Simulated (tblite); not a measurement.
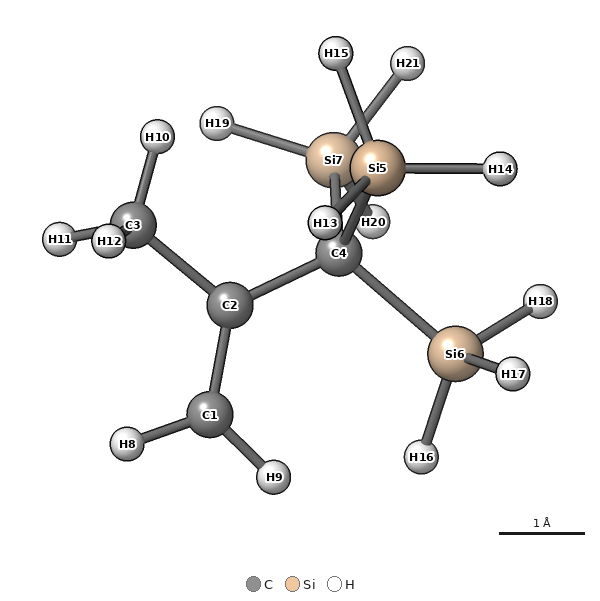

The structure as given in the input (ball-and-stick view, seen at a tilt; atoms are numbered from 1 in the order of the input). Bond lengths as drawn: C–C 1.32 to 1.53 Å, C–H 1.08 to 1.11 Å, C–Si 1.85 to 1.88 Å and H–Si 1.45 to 1.49 Å.

# Geometry relaxation, with input and output: C4H14Si3

C4H14Si3, SMILES C=C(C)C([SiH3])([SiH3])[SiH3], computed with GFN2-xTB geometry optimisation, gas phase (tblite 0.8.0).

It belongs to a series of runs on one base structure; here: H on C replaced by isopropenyl.

**Input**
```
{"job": {"kind": "relax", "xc": "GFN2-xTB", "basis": "xTB"}, "charge": 0, "multiplicity": 1}
C      1.104400    -0.217800    -1.897000
C      0.882400    -0.235200    -0.593900
C      2.046200    -0.591700     0.331500
C     -0.405000     0.059500     0.056400
Si    -0.069300     1.524500     1.192900
Si    -1.751400     0.592200    -1.100300
Si    -1.076000    -1.367100     1.048500
H      2.090200    -0.440600    -2.268600
H      0.335100     0.021000    -2.623300
H      1.766100    -0.593600     1.388600
H      2.513100    -1.537700     0.084200
H      2.813600     0.203300     0.207200
H      1.030400     2.269800     0.599100
H     -1.312100     2.283400     1.247700
H      0.268400     0.989800     2.515600
H     -1.714700    -0.071600    -2.386200
H     -1.717900     2.073700    -1.217200
H     -3.064900     0.254500    -0.499800
H      0.039000    -2.254700     1.411400
H     -2.056000    -2.109000     0.254900
H     -1.730600    -0.835700     2.247900
```

The first line tells a small driver script what to run in tblite; the rest is the geometry in Å.

Command:
```bash
OMP_NUM_THREADS=1 python <driver script> task.json out
```

**The program's output**
```
step      E/eV     max force
  0    -566.85465    1.568
  1    -566.93550    0.747
  2    -566.97511    0.446
  3    -566.99692    0.411
  4    -567.02991    0.491
  5    -567.06630    0.454
  6    -567.08472    0.379
  7    -567.10315    0.283
  8    -567.11975    0.280
  9    -567.13201    0.197
 10    -567.13762    0.184
 11    -567.14055    0.136
 12    -567.14340    0.119
 13    -567.14613    0.127
 14    -567.14875    0.169
 15    -567.15183    0.195
 16    -567.15628    0.205
 17    -567.16196    0.235
 18    -567.16783    0.181
 19    -567.17353    0.182
 20    -567.17970    0.233
 21    -567.18737    0.236
 22    -567.19656    0.229
 23    -567.20467    0.229
 24    -567.21115    0.203
 25    -567.21708    0.186
 26    -567.22281    0.194
 27    -567.22855    0.194
 28    -567.23503    0.227
 29    -567.24086    0.189
 30    -567.24672    0.156
 31    -567.25061    0.119
 32    -567.25328    0.102
 33    -567.25500    0.102
 34    -567.25742    0.099
 35    -567.25918    0.087
 36    -567.26072    0.093
 37    -567.26222    0.112
 38    -567.26437    0.119
 39    -567.26714    0.120
 40    -567.26973    0.124
 41    -567.27118    0.081
 42    -567.27242    0.084
 43    -567.27351    0.086
 44    -567.27577    0.081
 45    -567.27710    0.081
 46    -567.27824    0.059
 47    -567.27893    0.057
 48    -567.27973    0.061
 49    -567.28057    0.060
 50    -567.28139    0.056
 51    -567.28209    0.057
 52    -567.28285    0.058
 53    -567.28381    0.074
 54    -567.28490    0.085
 55    -567.28597    0.093
 56    -567.28705    0.113
 57    -567.28824    0.114
 58    -567.28955    0.096
 59    -567.29084    0.076
 60    -567.29199    0.079
 61    -567.29309    0.094
 62    -567.29433    0.090
 63    -567.29576    0.110
 64    -567.29738    0.116
 65    -567.29932    0.104
 66    -567.30166    0.152
 67    -567.30223    0.179
 68    -567.30543    0.111
 69    -567.30673    0.096
 70    -567.30922    0.099
 71    -567.31024    0.096
 72    -567.31222    0.053
 73    -567.31280    0.053
 74    -567.31323    0.056
 75    -567.31386    0.051
 76    -567.31511    0.075
 77    -567.31614    0.084
 78    -567.31697    0.062
 79    -567.31752    0.041
 80    -567.31810    0.045
 81    -567.31886    0.074
 82    -567.31981    0.083
 83    -567.32075    0.066
 84    -567.32154    0.065
 85    -567.32229    0.055
 86    -567.32305    0.070
 87    -567.32378    0.091
 88    -567.32456    0.049
 89    -567.32538    0.042
 90    -567.32577    0.050
 91    -567.32661    0.057
 92    -567.32760    0.055
 93    -567.32882    0.057
 94    -567.32991    0.075
 95    -567.33095    0.080
 96    -567.33141    0.158
 97    -567.33291    0.071
 98    -567.33383    0.052
 99    -567.33472    0.068
100    -567.33531    0.069
101    -567.33637    0.071
102    -567.33770    0.072
103    -567.33940    0.077
104    -567.34065    0.069
105    -567.34101    0.096
106    -567.34183    0.052
107    -567.34234    0.058
108    -567.34352    0.069
109    -567.34435    0.091
110    -567.34525    0.075
111    -567.34601    0.055
112    -567.34656    0.048
113    -567.34689    0.059
114    -567.34716    0.049
115    -567.34740    0.031
116    -567.34771    0.045
117    -567.34810    0.048
118    -567.34855    0.057
119    -567.34902    0.048
120    -567.34949    0.049
121    -567.34996    0.047
122    -567.35041    0.050
123    -567.35084    0.045
124    -567.35118    0.043
125    -567.35149    0.040
126    -567.35184    0.039
127    -567.35220    0.047
128    -567.35257    0.043
129    -567.35286    0.039
130    -567.35303    0.028
131    -567.35315    0.019
132    -567.35325    0.022
133    -567.35336    0.025
134    -567.35347    0.031
135    -567.35360    0.028
136    -567.35373    0.026
137    -567.35381    0.015
138    -567.35384    0.012
139    -567.35386    0.011
140    -567.35389    0.011
141    -567.35393    0.015
142    -567.35396    0.023
143    -567.35400    0.024
144    -567.35403    0.021
145    -567.35406    0.012
146    -567.35409    0.011
147    -567.35411    0.010
148    -567.35413    0.014
149    -567.35416    0.016
150    -567.35421    0.016
151    -567.35426    0.017
152    -567.35431    0.016
153    -567.35438    0.019
154    -567.35446    0.026
155    -567.35456    0.024
156    -567.35465    0.017
157    -567.35470    0.014
158    -567.35474    0.015
159    -567.35478    0.015
160    -567.35483    0.017
161    -567.35488    0.019
162    -567.35495    0.021
163    -567.35504    0.023
164    -567.35514    0.028
165    -567.35525    0.021
166    -567.35534    0.018
167    -567.35542    0.020
168    -567.35554    0.027
169    -567.35569    0.032
170    -567.35586    0.029
171    -567.35600    0.023
172    -567.35609    0.025
173    -567.35619    0.022
174    -567.35631    0.027
175    -567.35647    0.029
176    -567.35663    0.028
177    -567.35675    0.022
178    -567.35683    0.017
179    -567.35690    0.017
180    -567.35698    0.021
181    -567.35706    0.022
182    -567.35713    0.019
183    -567.35718    0.015
184    -567.35722    0.011
185    -567.35725    0.018
186    -567.35728    0.019
187    -567.35731    0.013
188    -567.35735    0.011
189    -567.35737    0.011
190    -567.35739    0.015
191    -567.35741    0.012
192    -567.35743    0.012
193    -567.35745    0.008
```

**Trajectory as extended XYZ (Å, eV, eV/Å), 5 of the 194 frames kept, from step=0 to step=193**
```
21
Properties=species:S:1:pos:R:3:forces:R:3 step=0 energy=-566.85465
C     1.1044   -0.2178   -1.8970   -0.0200   0.0620  -0.3090
C     0.8824   -0.2352   -0.5939    0.7490  -0.8170   0.2990
C     2.0462   -0.5917    0.3315    0.2030   1.0170  -0.1100
C    -0.4050    0.0595    0.0564    0.4070   0.2740  -0.0070
Si   -0.0693    1.5245    1.1929    0.0190   0.2190   0.4980
Si   -1.7514    0.5922   -1.1003   -1.2780   0.7690  -0.4850
Si   -1.0760   -1.3671    1.0485   -0.0770  -0.9460   0.4980
H     2.0902   -0.4406   -2.2686   -0.0080   0.0110  -0.1830
H     0.3351    0.0210   -2.6233    0.4550  -0.0560   0.1770
H     1.7661   -0.5936    1.3886   -0.0180  -0.0870  -0.3190
H     2.5131   -1.5377    0.0842   -0.0900  -0.1030  -0.1100
H     2.8136    0.2033    0.2072   -0.2860  -0.5000   0.1000
H     1.0304    2.2698    0.5991    0.0570   0.2420   0.0850
H    -1.3121    2.2834    1.2477    0.0370   0.2180   0.2560
H     0.2684    0.9898    2.5156    0.0810   0.2720   0.1030
H    -1.7147   -0.0716   -2.3862   -0.1630  -0.0840  -0.2390
H    -1.7179    2.0737   -1.2172   -0.0230  -0.3410  -0.2830
H    -3.0649    0.2545   -0.4998    0.1870   0.1430  -0.1110
H     0.0390   -2.2547    1.4114   -0.2160  -0.0310   0.0660
H    -2.0560   -2.1090    0.2549    0.0300  -0.1390   0.0560
H    -1.7306   -0.8357    2.2479   -0.0470  -0.1240   0.0180
21
Properties=species:S:1:pos:R:3:forces:R:3 step=48 energy=-567.27973
C     1.0978   -0.1999   -1.8911   -0.0110  -0.0380   0.0120
C     0.9088   -0.2308   -0.5776   -0.0210   0.0210   0.0020
C     2.0766   -0.5808    0.3113    0.0200  -0.0110  -0.0220
C    -0.3908    0.0931    0.0896   -0.0580   0.0150  -0.0120
Si   -0.1030    1.5460    1.3098   -0.0090  -0.0290  -0.0080
Si   -1.7619    0.6551   -1.1312   -0.0140   0.0010   0.0240
Si   -1.0651   -1.4622    0.9900    0.0170   0.0110   0.0000
H     2.0575   -0.4293   -2.3253    0.0180  -0.0100   0.0170
H     0.3160    0.0459   -2.5872    0.0030  -0.0070  -0.0120
H     1.8025   -0.6314    1.3604   -0.0380   0.0070  -0.0290
H     2.4899   -1.5440    0.0197    0.0380  -0.0430  -0.0070
H     2.8636    0.1640    0.2025    0.0120   0.0210  -0.0010
H     0.7459    2.5433    0.6554   -0.0060   0.0320  -0.0100
H    -1.3932    2.1402    1.6603    0.0070   0.0140   0.0360
H     0.5547    1.1391    2.5557    0.0040  -0.0240   0.0140
H    -2.1388   -0.4256   -2.0472    0.0090   0.0020  -0.0090
H    -1.3506    1.8257   -1.9103    0.0080   0.0160   0.0180
H    -2.9571    1.0165   -0.3604    0.0240  -0.0170  -0.0130
H    -0.0123   -2.2512    1.6373    0.0010   0.0530   0.0200
H    -1.7206   -2.3514    0.0263    0.0100  -0.0010   0.0000
H    -2.0288   -1.0453    2.0117   -0.0110  -0.0140  -0.0190
21
Properties=species:S:1:pos:R:3:forces:R:3 step=96 energy=-567.33141
C     1.0041   -0.4134   -1.9074    0.0170   0.0690  -0.0410
C     0.8909   -0.2738   -0.5924   -0.0250  -0.0040   0.0070
C     2.0960   -0.5566    0.2657   -0.1010   0.0140  -0.0780
C    -0.3753    0.1277    0.1009    0.0220   0.0010  -0.0200
Si   -0.0617    1.5395    1.3568    0.0040  -0.0450  -0.0420
Si   -1.7273    0.7666   -1.0955   -0.0230   0.0200  -0.0220
Si   -1.0776   -1.4352    0.9616    0.0550   0.0620   0.0360
H     1.9333   -0.7287   -2.3573   -0.0340   0.0110   0.0070
H     0.2013   -0.1969   -2.5912    0.0190  -0.0520   0.0200
H     1.8200   -0.9113    1.2505   -0.0620  -0.0480   0.1010
H     2.7171   -1.3056   -0.2122    0.1350  -0.0760  -0.0290
H     2.6884    0.3476    0.3870    0.0230   0.0960   0.0230
H     0.5302    2.6837    0.6524    0.0240  -0.0400   0.0360
H    -1.3398    1.9457    1.9409   -0.0120   0.0090   0.0310
H     0.8241    1.1355    2.4525    0.0150   0.0120  -0.0040
H    -2.1971   -0.2711   -2.0173    0.0030  -0.0050  -0.0180
H    -1.2312    1.9215   -1.8498   -0.0090  -0.0230  -0.0100
H    -2.8882    1.1884   -0.3069   -0.0040   0.0130   0.0000
H    -0.2824   -1.8345    2.1285    0.0310  -0.0090  -0.0210
H    -1.1008   -2.5369    0.0007    0.0230  -0.0370  -0.0220
H    -2.4329   -1.1752    1.4320   -0.1000   0.0310   0.0460
21
Properties=species:S:1:pos:R:3:forces:R:3 step=145 energy=-567.35406
C     0.9986   -0.4335   -1.9215   -0.0030  -0.0050  -0.0020
C     0.8896   -0.2784   -0.6083    0.0020   0.0010   0.0010
C     2.0951   -0.5183    0.2576    0.0010   0.0050   0.0070
C    -0.3782    0.1220    0.0842    0.0000  -0.0040   0.0070
Si   -0.0491    1.5116    1.3598    0.0020  -0.0020   0.0100
Si   -1.7289    0.7546   -1.1190    0.0050  -0.0020  -0.0070
Si   -1.0919   -1.4114    0.9847    0.0030  -0.0070  -0.0070
H     1.9291   -0.7341   -2.3754    0.0060  -0.0040  -0.0030
H     0.1800   -0.2712   -2.5997   -0.0070  -0.0030  -0.0090
H     1.8429   -1.1342    1.1179    0.0010   0.0020   0.0000
H     2.8812   -1.0140   -0.3081   -0.0010  -0.0020   0.0030
H     2.4889    0.4285    0.6283   -0.0060   0.0030  -0.0030
H     0.6729    2.6070    0.7047    0.0000   0.0060   0.0010
H    -1.3220    2.0086    1.8845    0.0020   0.0010  -0.0020
H     0.7465    1.0484    2.5023   -0.0040   0.0010  -0.0040
H    -2.2159   -0.3034   -2.0106    0.0010   0.0070  -0.0020
H    -1.2209    1.8760   -1.9140   -0.0020  -0.0100   0.0050
H    -2.8796    1.2156   -0.3377   -0.0030   0.0090   0.0050
H    -0.2393   -1.8407    2.0998    0.0030  -0.0010  -0.0030
H    -1.1975   -2.5232    0.0366    0.0000   0.0080   0.0030
H    -2.4105   -1.0929    1.5335   -0.0010  -0.0030   0.0010
21
Properties=species:S:1:pos:R:3:forces:R:3 step=193 energy=-567.35745
C     0.9554   -0.5756   -1.8943    0.0010   0.0000   0.0010
C     0.8842   -0.2875   -0.6006    0.0040   0.0060   0.0010
C     2.1197   -0.4020    0.2463    0.0070  -0.0020   0.0040
C    -0.3808    0.1269    0.0904   -0.0020  -0.0020  -0.0070
Si   -0.0676    1.4774    1.4107   -0.0030   0.0000  -0.0050
Si   -1.6972    0.8064   -1.1247   -0.0040  -0.0010   0.0040
Si   -1.0998   -1.4349    0.9334    0.0000   0.0010   0.0010
H     1.8804   -0.8906   -2.3498    0.0000   0.0000   0.0010
H     0.1075   -0.5140   -2.5532   -0.0010  -0.0030  -0.0030
H     1.9140   -0.9577    1.1587    0.0020  -0.0010   0.0000
H     2.9146   -0.9074   -0.2984   -0.0010   0.0000   0.0020
H     2.4777    0.5879    0.5310   -0.0040  -0.0030   0.0000
H     0.6603    2.5973    0.8049    0.0010   0.0070  -0.0030
H    -1.3490    1.9615    1.9265   -0.0060  -0.0030   0.0020
H     0.7045    0.9831    2.5554    0.0070  -0.0030   0.0020
H    -2.2600   -0.2311   -1.9954    0.0010  -0.0030  -0.0030
H    -1.1041    1.8628   -1.9473   -0.0010   0.0060  -0.0040
H    -2.8167    1.3621   -0.3596    0.0010   0.0020   0.0040
H    -0.1927   -1.9409    1.9699   -0.0010  -0.0030   0.0010
H    -1.2776   -2.4872   -0.0695   -0.0040   0.0030   0.0030
H    -2.3819   -1.1196    1.5649    0.0030  -0.0010  -0.0030
```

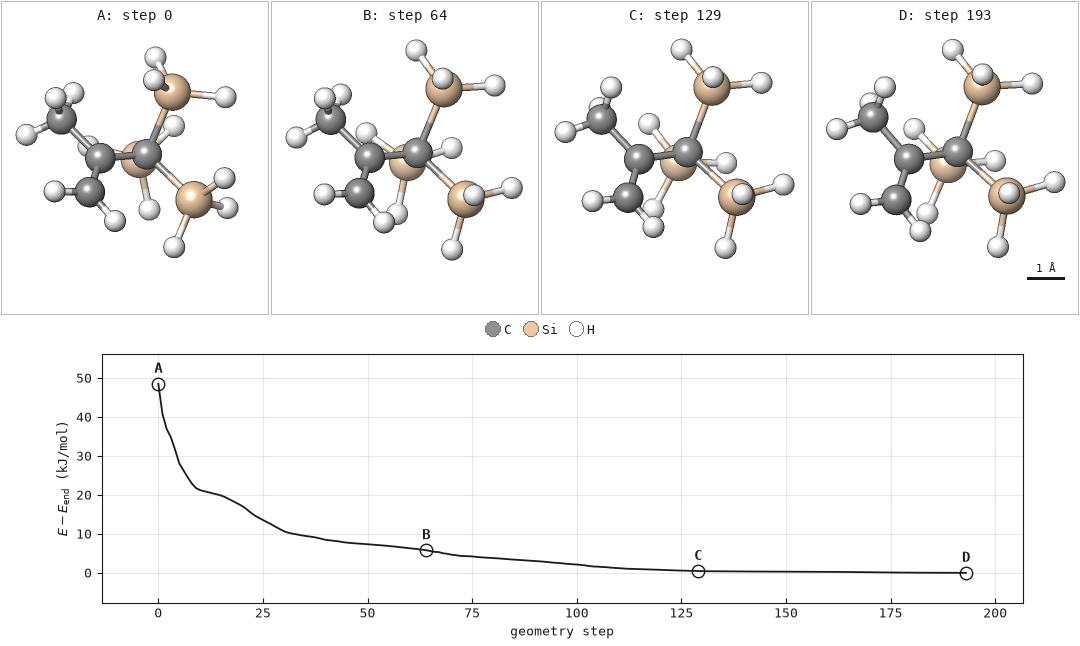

Frames of the relaxation (ball-and-stick view, seen at a tilt) above the curves, on which the letters mark them (steps are counted from 0).

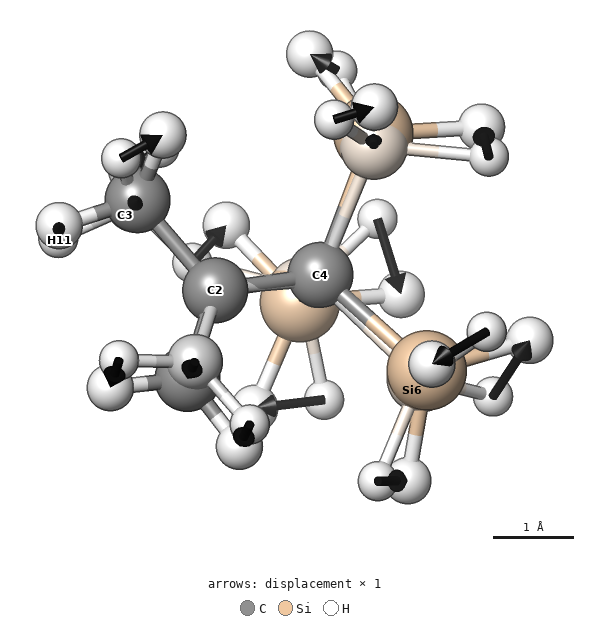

Start (faint) and end (solid) with the displacements as black arrows, at true length (ball-and-stick view, seen at a tilt). The two geometries are laid on each other by the best rigid fit. After 193 geometry steps the energy has fallen by 48.5 kJ/mol. The largest force component goes from 1.3 to 0.007 eV/Å. The largest move after the best rigid fit is that of H18, 1.15 Å. Largest moves by element: H 1.15 Å, C 0.38 Å, Si 0.23 Å. Among the contacts that change: C4–Si6 1.853 → 1.916 Å, C4–Si7 1.863 → 1.915 Å, C4–Si5 1.884 → 1.914 Å, C2–C4 1.472 → 1.500 Å. Among the angles that change: C2–C4–Si5 105.4° → 112.0°, C2–C4–Si7 113.4° → 107.1°, C4–Si5–H15 107.6° → 112.7°. (Atoms are counted from 1 in the order of the input.)

**Key numbers**

```json
{"quantity": "outcome", "value": "converged"}
{"quantity": "total energy", "value": "−567.3574 eV"}
{"quantity": "hardware", "value": "1 CPU thread, shared host"}
{"quantity": "wall time", "value": "3.1 s"}
{"quantity": "peak memory", "value": "0.18 GiB"}
```

Hardware: one thread of Arm Neoverse N1. The machine was shared with other jobs.
